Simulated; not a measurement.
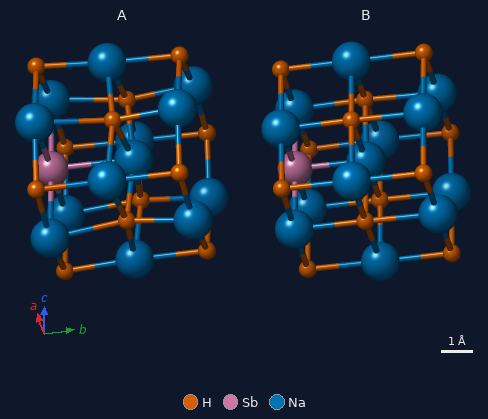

Two geometries of a defect cell of composition H$_{30}$SbNa$_{32}$ (cell charge +1), drawn at one scale. One is the start of a relaxation, the other its converged end. Style: ball-and-stick. Shown: the atoms within 4.2 Å of the atom that moves most (axes of the cell of the calculation (origin shifted)), from a free direction.

Method: DFT, PBEsol, PAW, plane waves. (plane-wave cutoff 420 eV; k-point mesh 1 × 1 × 1; mesh shifted by (0.25, 0.25, 0.25); no spin polarisation; atoms relaxed in a fixed cell; force threshold 0.03 eV/Å; at most 80 steps)

**Which of the two is the end point?**

Structure A is the relaxed one. The energy falls by 3.832 eV per cell of the calculation in 4 geometry steps. Largest force component: 3.5 eV/Å at the start, 0.019 eV/Å at the end. The atom that moves furthest is a Na atom (0.40 Å along +b). Largest moves by element: Na 0.40 Å, H 0.19 Å, Sb 0.01 Å. The cell doesn't change. Some distances before and after: Na–Sb 2.386 → 2.778 Å, Na–Sb 2.372 → 2.764 Å, Na–Sb 2.407 → 2.765 Å, H–Na 2.388 → 2.601 Å. Among the angles between lasting bonds that change: H–Na–H 178.6° → 168.6°, H–Na–H 178.4° → 168.8°, H–Na–Sb 90.0° → 84.3°.

Limits of the set-up: the cell is charged, on a uniform background, and energies carry no finite-size correction.

Time and hardware: the PBEsol relaxation behind this (63 atoms in its input) took 12 s of wall time on one NVIDIA GB300 GPU, with 8 threads of Arm Neoverse V2. The command was `dft run in.yaml --threads 8 --pin off --max-ram 118750MiB --runs-dir r --events-out ev --progress --plain --backend cuda --devices 0,`. The host was shared, and the program was a development build.
